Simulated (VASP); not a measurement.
# Bands of bilayer of silicene along high-symmetry lines

Bilayer of silicene; a = 3.847 Å in the plane. These bands were calculated in VASP with the PBE functional (a plane-wave cutoff of 350 eV and 9 × 9 × 1 k-points). Dots are the computed points. Zero is the Fermi level.

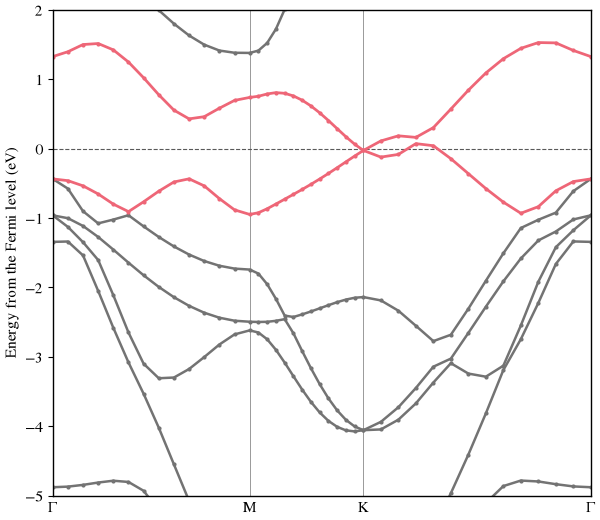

Two bands cross the Fermi level on these lines, so there is no gap. The lowest of them runs from −0.95 eV at M to 0.07 eV between K and Γ (about 23 % of the way from K). Another, higher up, runs from −0.03 eV at K to 1.53 eV between Γ and K (about 23 % of the way from Γ).

The run (VASP, SCF and bands, PBE+D3(BJ), Si, 4 atoms, k-mesh 9×9×1, cutoff 350 eV) took 11 s on 4 MPI ranks of Intel Xeon Platinum 8488C (Sapphire Rapids), shared host.
